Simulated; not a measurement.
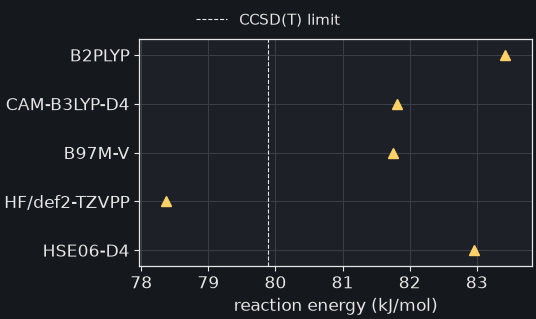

Electronic reaction energy of Si₂H₅Cl ([SiH3][SiH2]Cl) + SiNH₂F (N[Si]F) [singlet] → Si₂NH₆Cl (N[SiH]([SiH3])Cl) + SiHF (F[SiH]) [singlet] (SMILES in brackets) at several levels (functionals in def2-TZVPP unless a basis is named), isolated molecules at PBE0-D4 triple-zeta geometries, minima by their frequencies, no zero-point or thermal terms. The line is frozen-core CCSD(T) at the basis limit (MP2 extrapolated from triple and quadruple zeta, plus CCSD(T) less MP2 in a smaller set). B2PLYP holds a correlation term that converges slowly with the basis, so part of the distance to the limit is basis error. No dispersion term is added to B2PLYP.

> What do zero-point energy and temperature add?

Zero-point change −4.4 kJ/mol; at 298.15 K and 1 bar the CCSD(T) limit plus thermal terms gives an enthalpy of reaction of 77.3 and a free energy of 76.7 kJ/mol (harmonic PBE0-D4 modes, ideal gas).

> Give the values.

| level | kJ/mol | less CCSD(T) limit |
| --- | --- | --- |
| B2PLYP | 83.4 | 3.5 |
| CAM-B3LYP-D4 | 81.8 | 1.9 |
| B97M-V | 81.8 | 1.9 |
| HF/def2-TZVPP | 78.4 | −1.5 |
| HSE06-D4 | 83.0 | 3.1 |
| CCSD(T) limit | 79.9 | 0.0 |
